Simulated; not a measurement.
**Run report: C₃H₂O, geometry relaxation**

The run: geometry relaxation of C₃H₂O, SMILES C#C.[C-]#[O+]. Method and program: RKS B3LYP-D4/def2-TZVPP.

Figures and captions count atoms from 1; the log counts them from 0 in places.

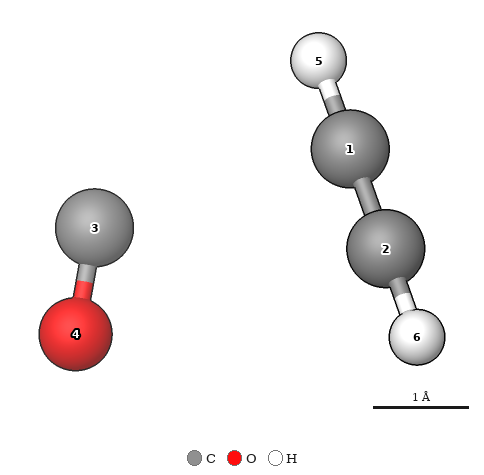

**Figure 1.** The starting structure (ball-and-stick view, seen at a tilt; atoms are numbered from 1 in the order of the input). Bond lengths as drawn: C–C 1.22 Å, C–H 1.08 Å and C–O 1.14 Å.

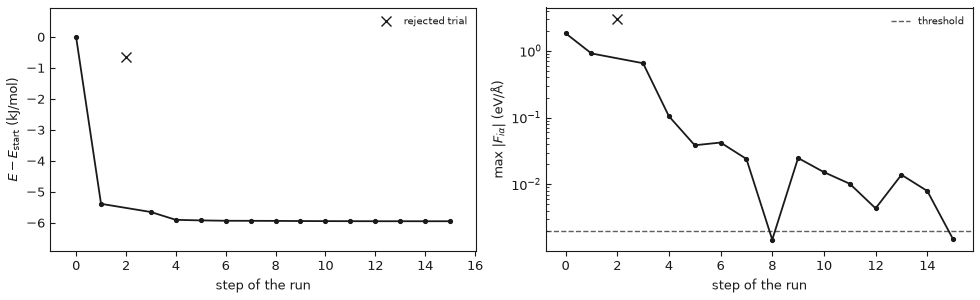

**Figure 2.** Progress of the relaxation, step by step (the first geometry is step 0 here and step 1 in the log).

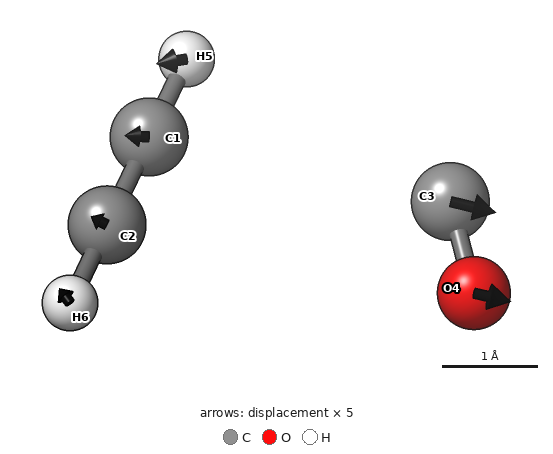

**Figure 3.** The starting structure with the displacements as black arrows, magnified 5 times (ball-and-stick view, seen at an oblique angle). The two geometries are laid on each other by the best rigid fit. The atom that moves furthest after the best rigid fit is C3 (0.100 Å). By element the largest moves are C 0.100 Å, O 0.082 Å, H 0.068 Å. Among the contacts that change: C1–C2 1.220 → 1.197 Å, C1–H5 1.082 → 1.062 Å, C3–O4 1.142 → 1.125 Å. The energy falls by 5.95 kJ/mol in 15 geometry steps. Largest force component: 1.8 eV/Å at the start, 0.0015 eV/Å at the end. The line search rejected the trial step at point 2 (counted from 0) and went back. (Atoms are counted from 1 in the order of the input.)

These pictures come from the run below.

**The input**
```yaml
crystal:
  periodic: [false, false, false]
  atoms:
    - { symbol: C, position_ang: [-0.65800832, 0.3088066, -1.54707673] }
    - { symbol: C, position_ang: [0.51819181, 0.38530518, -1.86301879] }
    - { symbol: C, position_ang: [-0.55952295, -0.35868237, 1.63445679] }
    - { symbol: O, position_ang: [0.52135351, -0.44319985, 1.99194787] }
    - { symbol: H, position_ang: [-1.6999716, 0.24063346, -1.26459827] }
    - { symbol: H, position_ang: [1.56157754, 0.45229699, -2.14028086] }
basis:
  gaussian: { orbitals: def2-TZVPP }
hamiltonian:
  xc: { name: B3LYP }
  dispersion: d4
relax:
  f_tol: 0.002
  max_steps: 150
```

Command:
```bash
dft run input.yaml --threads 4 --pin off --max-ram 10240MiB --backend cpu --events-out ev --progress --plain --runs-dir out
```

**What the program printed**
```
The last accepted step is kept in [file] (removed where the run ends without a failure and the disk answers)
Engine: dft, x86_64-unknown-linux-gnu
Functional definition: B3LYP
  parameter a0 = 0.2
  parameter ax = 0.72
  parameter ac = 0.81
  exchange = (1 - a0 - ax)*slater_x + ax*b88_x + a0*exact_x
  correlation = (1 - ac)*vwn_rpa_c + ac*lyp_c
809 factors; their error is unknown
mean field evaluation 1: about -5183.5539 eV, gradient 5.6e1 eV
mean field evaluation 2: about -5176.3076 eV, gradient 8.4e1 eV
mean field evaluation 4: about -5189.8705 eV, gradient 3.5e0 eV
mean field evaluation 8: about -5189.9089 eV, gradient 3.6e-1 eV
mean field -5189.90900712 eV, -190.7256381649 hartree, gradient 3.5e-5 eV, S^2 0.000000; 0 other end points of the search recorded, 0 dependent functions left out
the calculation of the forces begins
reference -5189.90924791 eV, -190.7256470137 hartree; 14, 14 occupied and 138, 138 virtual orbitals, 809 factors
relax step   1: F+E_penalty+E_count = -5190.01368705 eV  Δ(F+E_penalty+E_count) = +0.000e0 eV  max|allowed force component| = 1.843e0 eV/Å  Δτ_max = 0.0000 Å  (27 SCF iters, accepted)
these checks for a lower state are left out or cut short: starts, cluster_reference, orbital_swaps, neighbouring_geometries, increment
809 factors; their error is unknown
mean field evaluation 16: about -5189.6526 eV, gradient 1.1e1 eV
mean field -5189.97320213 eV, -190.7279972879 hartree, gradient 1.6e-5 eV, S^2 0.000000; 0 other end points of the search recorded, 0 dependent functions left out
[... from here on the field's lines of each further geometry are left out, up to the last ...]
relax step   2: F+E_penalty+E_count = -5190.06951106 eV  Δ(F+E_penalty+E_count) = -5.582e-2 eV  max|allowed force component| = 9.173e-1 eV/Å  Δτ_max = 0.1950 Å  (39 SCF iters, accepted)
relax step   3: F+E_penalty+E_count = -5190.02046906 eV  Δ(F+E_penalty+E_count) = +4.904e-2 eV  max|allowed force component| = 3.056e0 eV/Å  Δτ_max = 0.1667 Å  (37 SCF iters, rejected (line search))
relax step   4: F+E_penalty+E_count = -5190.07225614 eV  Δ(F+E_penalty+E_count) = -2.745e-3 eV  max|allowed force component| = 6.541e-1 eV/Å  Δτ_max = 0.0249 Å  (32 SCF iters, accepted)
relax step   5: F+E_penalty+E_count = -5190.07487395 eV  Δ(F+E_penalty+E_count) = -2.618e-3 eV  max|allowed force component| = 1.050e-1 eV/Å  Δτ_max = 0.0798 Å  (31 SCF iters, accepted)
relax step   6: F+E_penalty+E_count = -5190.07505957 eV  Δ(F+E_penalty+E_count) = -1.856e-4 eV  max|allowed force component| = 3.855e-2 eV/Å  Δτ_max = 0.0158 Å  (33 SCF iters, accepted)
relax step   7: F+E_penalty+E_count = -5190.07518163 eV  Δ(F+E_penalty+E_count) = -1.221e-4 eV  max|allowed force component| = 4.231e-2 eV/Å  Δτ_max = 0.0315 Å  (32 SCF iters, accepted)
relax step   8: F+E_penalty+E_count = -5190.07520332 eV  Δ(F+E_penalty+E_count) = -2.169e-5 eV  max|allowed force component| = 2.403e-2 eV/Å  Δτ_max = 0.0063 Å  (33 SCF iters, accepted)
relax step   9: F+E_penalty+E_count = -5190.07522779 eV  Δ(F+E_penalty+E_count) = -2.447e-5 eV  max|allowed force component| = 1.482e-3 eV/Å  Δτ_max = 0.0075 Å  (33 SCF iters, accepted)
relax step  10: F+E_penalty+E_count = -5190.07527994 eV  Δ(F+E_penalty+E_count) = -5.215e-5 eV  max|allowed force component| = 2.481e-2 eV/Å  Δτ_max = 0.0443 Å  (31 SCF iters, accepted)
relax step  11: F+E_penalty+E_count = -5190.07530282 eV  Δ(F+E_penalty+E_count) = -2.288e-5 eV  max|allowed force component| = 1.524e-2 eV/Å  Δτ_max = 0.0109 Å  (32 SCF iters, accepted)
relax step  12: F+E_penalty+E_count = -5190.07532185 eV  Δ(F+E_penalty+E_count) = -1.903e-5 eV  max|allowed force component| = 1.020e-2 eV/Å  Δτ_max = 0.0118 Å  (32 SCF iters, accepted)
relax step  13: F+E_penalty+E_count = -5190.07533946 eV  Δ(F+E_penalty+E_count) = -1.761e-5 eV  max|allowed force component| = 4.367e-3 eV/Å  Δτ_max = 0.0204 Å  (32 SCF iters, accepted)
relax step  14: F+E_penalty+E_count = -5190.07534004 eV  Δ(F+E_penalty+E_count) = -5.744e-7 eV  max|allowed force component| = 1.391e-2 eV/Å  Δτ_max = 0.0144 Å  (33 SCF iters, accepted)
relax step  15: F+E_penalty+E_count = -5190.07534275 eV  Δ(F+E_penalty+E_count) = -2.712e-6 eV  max|allowed force component| = 7.954e-3 eV/Å  Δτ_max = 0.0028 Å  (34 SCF iters, accepted)
the calculation of the forces begins
reference -5189.97616816 eV, -190.7281062876 hartree; 14, 14 occupied and 138, 138 virtual orbitals, 809 factors
relax step  16: F+E_penalty+E_count = -5190.07534319 eV  Δ(F+E_penalty+E_count) = -4.401e-7 eV  max|allowed force component| = 1.501e-3 eV/Å  Δτ_max = 0.0006 Å  (34 SCF iters, accepted)
809 factors; their error is unknown
mean field evaluation 128: about -5189.9759 eV, gradient 1.5e-5 eV
mean field -5189.97592608 eV, -190.7280973913 hartree, gradient 1.5e-5 eV, S^2 0.000000; 1 other end points of the search recorded, 0 dependent functions left out
the calculation of the forces begins
reference -5189.97616816 eV, -190.7281062876 hartree; 14, 14 occupied and 138, 138 virtual orbitals, 809 factors
Total energy: -5190.07558527 eV, -190.7317597990 hartree
Atom 0 at    -0.650619     0.320893    -1.598430 Å, force     0.000269    -0.000249     0.000531 eV/Å
Atom 1 at     0.505465     0.392322    -1.899601 Å, force    -0.001146     0.000382    -0.001157 eV/Å
Atom 2 at    -0.547992    -0.386970     1.729548 Å, force    -0.001501     0.000104    -0.000527 eV/Å
Atom 3 at     0.520786    -0.453437     2.073844 Å, force     0.001497    -0.000095     0.000489 eV/Å
Atom 4 at    -1.675279     0.256466    -1.326478 Å, force     0.000876     0.000083    -0.000141 eV/Å
Atom 5 at     1.531259     0.455886    -2.167452 Å, force     0.000005    -0.000224     0.000805 eV/Å
Dipole moment:     0.022574     0.002646    -0.011751 e Å
```

**Trajectory as extended XYZ (Å, eV, eV/Å), 16 frames, from step=1 to step=16**
```
6
Properties=species:S:1:pos:R:3:forces:R:3 step=1 energy=-5190.01369
C    -0.6580    0.3088   -1.5471    1.5672   0.1075  -0.4462
C     0.5182    0.3853   -1.8630   -1.5756  -0.1032   0.4232
C    -0.5595   -0.3587    1.6345    1.8431  -0.1494   0.6322
O     0.5214   -0.4432    1.9919   -1.8399   0.1429  -0.6017
H    -1.7000    0.2406   -1.2646    0.7055   0.0469  -0.1936
H     1.5616    0.4523   -2.1403   -0.7003  -0.0447   0.1861
6
Properties=species:S:1:pos:R:3:forces:R:3 step=2 energy=-5190.06951
C    -0.6560    0.3265   -1.6276   -0.1762  -0.0115   0.0500
C     0.5046    0.3953   -1.9122    0.1786   0.0076  -0.0324
C    -0.5609   -0.4033    1.8243    0.9173  -0.0377   0.1751
O     0.5456   -0.4538    2.0603   -0.9130   0.0401  -0.1864
H    -1.6895    0.2646   -1.3704    0.1796   0.0113  -0.0474
H     1.5399    0.4559   -2.1629   -0.1863  -0.0099   0.0411
6
Properties=species:S:1:pos:R:3:forces:R:3 step=3 energy=-5190.02047 accepted=F
C    -0.6643    0.3228   -1.6087   -0.2210  -0.0110   0.0466
C     0.4943    0.3907   -1.8912    0.2254   0.0119  -0.0508
C    -0.5142   -0.3721    1.6673    3.0497  -0.2852   1.3926
O     0.5364   -0.4685    2.1384   -3.0559   0.2839  -1.3866
H    -1.6930    0.2619   -1.3545   -0.0230  -0.0018   0.0075
H     1.5244    0.4504   -2.1398    0.0247   0.0023  -0.0093
6
Properties=species:S:1:pos:R:3:forces:R:3 step=4 energy=-5190.07226
C    -0.6641    0.3278   -1.6335   -0.1936  -0.0117   0.0508
C     0.4996    0.3931   -1.9022    0.1951   0.0083  -0.0350
C    -0.5437   -0.4006    1.8082    0.6541  -0.0289   0.1387
O     0.5548   -0.4548    2.0687   -0.6518   0.0313  -0.1499
H    -1.6993    0.2691   -1.3909    0.1088   0.0063  -0.0265
H     1.5363    0.4505   -2.1388   -0.1126  -0.0053   0.0220
6
Properties=species:S:1:pos:R:3:forces:R:3 step=5 energy=-5190.07487
C    -0.6844    0.3280   -1.6356    0.0973   0.0048  -0.0176
C     0.4903    0.3845   -1.8620   -0.1050  -0.0065   0.0251
C    -0.5112   -0.3921    1.7719    0.0025   0.0015  -0.0079
O     0.5822   -0.4470    2.0304   -0.0024  -0.0001   0.0011
H    -1.7255    0.2776   -1.4325   -0.0050  -0.0008   0.0034
H     1.5321    0.4340   -2.0608    0.0127   0.0011  -0.0041
6
Properties=species:S:1:pos:R:3:forces:R:3 step=6 energy=-5190.07506
C    -0.6830    0.3267   -1.6292    0.0342   0.0021  -0.0072
C     0.4905    0.3837   -1.8582   -0.0386  -0.0031   0.0113
C    -0.5115   -0.3890    1.7565    0.0047   0.0008  -0.0047
O     0.5793   -0.4457    2.0255   -0.0049   0.0001   0.0002
H    -1.7235    0.2758   -1.4235   -0.0088  -0.0010   0.0044
H     1.5318    0.4337   -2.0596    0.0134   0.0011  -0.0040
6
Properties=species:S:1:pos:R:3:forces:R:3 step=7 energy=-5190.07518
C    -0.6802    0.3240   -1.6152   -0.0156   0.0005  -0.0011
C     0.4916    0.3820   -1.8507    0.0164   0.0002  -0.0019
C    -0.5132   -0.3841    1.7254    0.0417  -0.0023   0.0112
O     0.5730   -0.4418    2.0137   -0.0423   0.0021  -0.0101
H    -1.7196    0.2721   -1.4037   -0.0006  -0.0007   0.0030
H     1.5320    0.4330   -2.0581    0.0005   0.0003  -0.0011
6
Properties=species:S:1:pos:R:3:forces:R:3 step=8 energy=-5190.07520
C    -0.6789    0.3240   -1.6152    0.0023   0.0012  -0.0043
C     0.4924    0.3827   -1.8539   -0.0021  -0.0008   0.0022
C    -0.5148   -0.3847    1.7273    0.0234  -0.0013   0.0060
O     0.5705   -0.4426    2.0181   -0.0240   0.0011  -0.0054
H    -1.7179    0.2715   -1.4007    0.0060  -0.0004   0.0015
H     1.5323    0.4343   -2.0642   -0.0056   0.0001   0.0000
6
Properties=species:S:1:pos:R:3:forces:R:3 step=9 energy=-5190.07523
C    -0.6770    0.3240   -1.6144    0.0010   0.0001  -0.0001
C     0.4933    0.3833   -1.8573   -0.0004  -0.0002   0.0005
C    -0.5170   -0.3852    1.7269    0.0001   0.0000  -0.0001
O     0.5668   -0.4431    2.0225   -0.0007  -0.0001   0.0006
H    -1.7147    0.2704   -1.3947   -0.0003  -0.0001   0.0005
H     1.5322    0.4357   -2.0716    0.0003   0.0003  -0.0015
6
Properties=species:S:1:pos:R:3:forces:R:3 step=10 energy=-5190.07528
C    -0.6652    0.3228   -1.6073    0.0234  -0.0013   0.0037
C     0.4995    0.3873   -1.8763   -0.0248  -0.0004   0.0036
C    -0.5330   -0.3871    1.7293    0.0010   0.0002  -0.0010
O     0.5461   -0.4462    2.0415   -0.0010  -0.0002   0.0010
H    -1.6971    0.2637   -1.3608    0.0169   0.0023  -0.0091
H     1.5333    0.4447   -2.1149   -0.0154  -0.0007   0.0017
6
Properties=species:S:1:pos:R:3:forces:R:3 step=11 energy=-5190.07530
C    -0.6631    0.3225   -1.6058    0.0151  -0.0018   0.0056
C     0.5002    0.3880   -1.8800   -0.0152   0.0005   0.0004
C    -0.5336   -0.3862    1.7245    0.0123  -0.0008   0.0044
O     0.5412   -0.4481    2.0510   -0.0128   0.0007  -0.0039
H    -1.6936    0.2624   -1.3546    0.0105   0.0019  -0.0075
H     1.5326    0.4465   -2.1236   -0.0099  -0.0005   0.0010
6
Properties=species:S:1:pos:R:3:forces:R:3 step=12 energy=-5190.07532
C    -0.6598    0.3221   -1.6039    0.0054  -0.0022   0.0071
C     0.5016    0.3891   -1.8850   -0.0047   0.0012  -0.0028
C    -0.5375   -0.3865    1.7255    0.0098  -0.0006   0.0035
O     0.5358   -0.4493    2.0568   -0.0102   0.0006  -0.0032
H    -1.6886    0.2608   -1.3468    0.0011   0.0012  -0.0046
H     1.5321    0.4489   -2.1352   -0.0015  -0.0002  -0.0001
6
Properties=species:S:1:pos:R:3:forces:R:3 step=13 energy=-5190.07534
C    -0.6542    0.3212   -1.6000    0.0044  -0.0005   0.0010
C     0.5040    0.3910   -1.8935   -0.0020   0.0009  -0.0028
C    -0.5435   -0.3863    1.7266   -0.0025   0.0000  -0.0002
O     0.5263   -0.4521    2.0676    0.0023  -0.0001   0.0005
H    -1.6805    0.2581   -1.3342   -0.0004   0.0002  -0.0003
H     1.5315    0.4533   -2.1551   -0.0017  -0.0005   0.0017
6
Properties=species:S:1:pos:R:3:forces:R:3 step=14 energy=-5190.07534
C    -0.6501    0.3209   -1.5987   -0.0016  -0.0004   0.0011
C     0.5058    0.3925   -1.9005   -0.0033   0.0003  -0.0009
C    -0.5494   -0.3876    1.7326    0.0139  -0.0006   0.0034
O     0.5206   -0.4534    2.0735   -0.0137   0.0007  -0.0039
H    -1.6747    0.2564   -1.3262    0.0033   0.0002  -0.0006
H     1.5313    0.4563   -2.1692    0.0014  -0.0002   0.0008
6
Properties=species:S:1:pos:R:3:forces:R:3 step=15 energy=-5190.07534
C    -0.6506    0.3209   -1.5985   -0.0007  -0.0003   0.0006
C     0.5055    0.3923   -1.8997   -0.0017   0.0004  -0.0011
C    -0.5482   -0.3871    1.7301   -0.0079   0.0005  -0.0027
O     0.5208   -0.4534    2.0737    0.0080  -0.0005   0.0026
H    -1.6752    0.2565   -1.3266    0.0018   0.0001  -0.0002
H     1.5313    0.4559   -2.1677    0.0006  -0.0002   0.0008
6
Properties=species:S:1:pos:R:3:forces:R:3 step=16 energy=-5190.07534
C    -0.6506    0.3209   -1.5984    0.0003  -0.0002   0.0005
C     0.5055    0.3923   -1.8996   -0.0011   0.0004  -0.0012
C    -0.5480   -0.3870    1.7295   -0.0015   0.0001  -0.0005
O     0.5208   -0.4534    2.0738    0.0015  -0.0001   0.0005
H    -1.6753    0.2565   -1.3265    0.0009   0.0001  -0.0001
H     1.5313    0.4559   -2.1675    0.0000  -0.0002   0.0008
```

**Summary**

```tsv
quantity	value
outcome	converged
total energy	−5190.0756 eV
mean-field energy	−5189.9762 eV
SCF solution under orbital rotations	stable
largest force (length of the vector) at the end	0.002 eV/Å
hardware	4 threads of AMD EPYC (Zen 5), 32 GiB of memory available, shared host
wall time	10 s (CPU time 35 s)
peak memory	0.26 GiB
```
